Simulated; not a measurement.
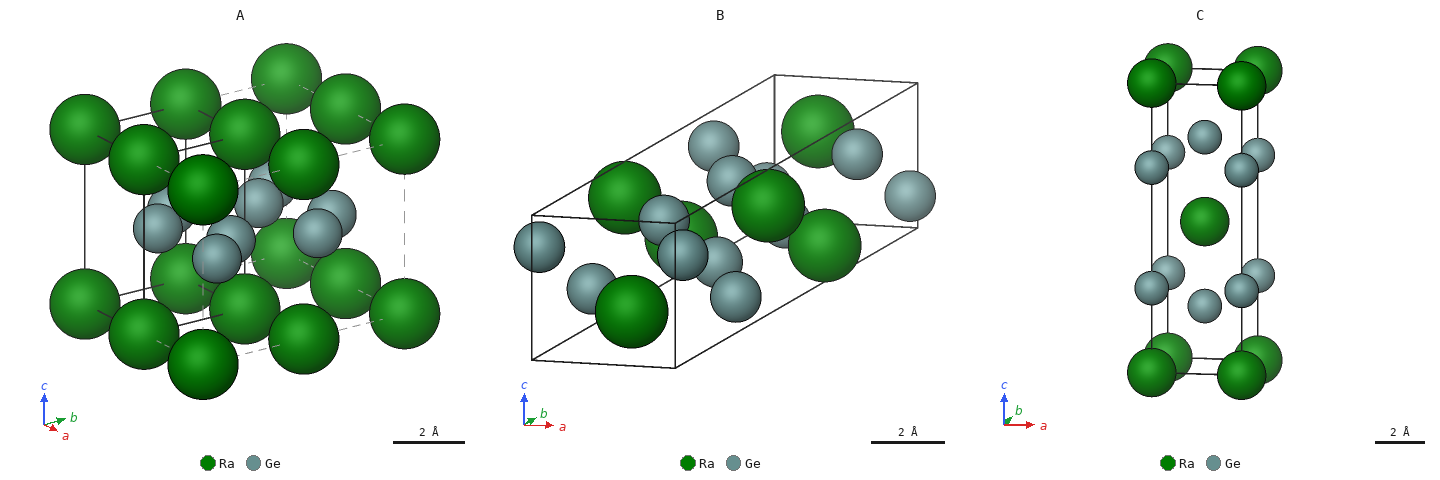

Three structures of RaGe₂, each relaxed to rest (conventional cells in solid outline, small ones repeated, each panel with its own scale). Method: DFT PBE, scalar-relativistic, plane waves, PAW, without spin polarisation.

> Name the structure in each panel.

A: AlB₂ type, P6/mmm; B: 12 atoms a cell on a base-centred orthorhombic lattice, Cmcm; C: 6 atoms a cell on a body-centred tetragonal lattice, I4/mmm.

> Which of these is lowest in energy, and how far above it do the others lie?

A, then B (+179 meV/atom) and C (+195 meV/atom), energies at zero smearing.

> Collect the results in a table.

| panel | structure | E − E(lowest) (meV/atom) | volume (Å³/atom) | gap (eV) |
| --- | --- | --- | --- | --- |
| A | P6/mmm | 0 | 30.9 | metal |
| B | Cmcm | 179 | 31.3 | metal |
| C | I4/mmm | 195 | 28.1 | metal |

Some of these may be structure types tried for this composition rather than known phases, and the most stable form need not be among them. Gaps are taken on the k-mesh or band path of each run.

Wall time of the runs: PBE fixed-volume relaxation (2 runs, 3 atoms), 12 to 66 s each on 2 threads; PBE single point (6 atoms), 3.4 min on 4 threads. They ran on Arm Neoverse V2 (where recorded). The times give a sense of scale, and aren't a controlled comparison. Some hosts were shared, and the program was a development build.
